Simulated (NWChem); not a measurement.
# Single-point calculation, with input and output: GeH₄O₂

The run: single-point calculation of GeH₄O₂, multiplicity 3, SMILES [OH][GeH2][OH]. Method and program: MP2/cc-pVDZ, UHF (NWChem 7.3.0).

The geometry is that of the parent species in another charge or spin state. The geometry comes from this level: PBE0-D4/def2-TZVP.

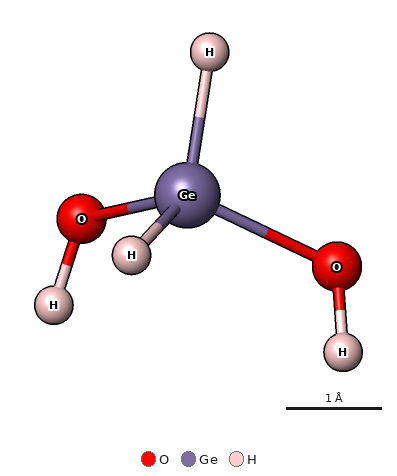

**Figure 1.** The input geometry (ball-and-stick view, seen at a tilt). Sticks mark near contacts. Bond lengths as drawn: Ge–H 1.52 to 1.54 Å, Ge–O 1.77 to 1.78 Å and H–O 0.96 Å.

## Input
```python
from ase import Atoms
from ase.calculators.nwchem import NWChem

mol = Atoms(['O', 'Ge', 'O', 'H', 'H', 'H', 'H'], positions=[
    [-1.491300, -0.416000, -0.173900],
    [0.023500, 0.377000, 0.305300],
    [1.347400, -0.798900, 0.400600],
    [-1.634900, -0.418700, -1.122100],
    [0.363400, 1.460500, -0.739100],
    [-0.172500, 0.863100, 1.737300],
    [1.625600, -1.135200, -0.453800],
])

calc = NWChem(
    label='geh4o2',
    theory='mp2',
    memory='2200 mb',
    basis='cc-pVDZ',
    basispar='spherical bse',
    scf={'nopen': '2', 'uhf': None, 'thresh': '1e-08', 'maxiter': '80'},
    mp2={'freeze': 'core 11', 'tight': None},
    task='energy',
)
mol.calc = calc

print(f"energy = {mol.get_potential_energy():.6f} eV")
```

## File geh4o2.nwi
```
title "geh4o2"

permanent_dir geh4o2

scratch_dir geh4o2

start geh4o2

geometry units angstrom nocenter noautosym noautoz
  O  -1.4913000000000001e+00 -4.1599999999999998e-01 -1.7390000000000000e-01
  Ge 2.3500000000000000e-02 3.7700000000000000e-01 3.0530000000000002e-01
  O  1.3473999999999999e+00 -7.9890000000000005e-01 4.0060000000000001e-01
  H  -1.6349000000000000e+00 -4.1870000000000002e-01 -1.1221000000000001e+00
  H  3.6340000000000000e-01 1.4604999999999999e+00 -7.3909999999999998e-01
  H  -1.7249999999999999e-01 8.6309999999999998e-01 1.7373000000000001e+00
  H  1.6255999999999999e+00 -1.1352000000000000e+00 -4.5379999999999998e-01
end

memory 2200 mb

basis spherical bse noprint
   * library cc-pVDZ
end

scf
  nopen 2
  uhf
  thresh 1e-08
  maxiter 80
end
mp2
  freeze core 11
  tight
end

task mp2 energy
```

Launched with:
```bash
export ASE_NWCHEM_COMMAND="nwchem PREFIX.nwi > PREFIX.nwo"
python run.py
```

## Log
```
energy = -60617.322704 eV
```

## Summary

- outcome: converged
- total energy: −2227.645540 hartree
- SCF energy: −2227.183567 hartree
- correlation energy: −0.461972 hartree
- basis functions: 75
- ⟨S²⟩: 2.008
- hardware: 1 thread of Intel Xeon (Granite Rapids), 32 GiB of memory available, shared host
- wall time: 5 min
- peak memory: 0.17 GiB
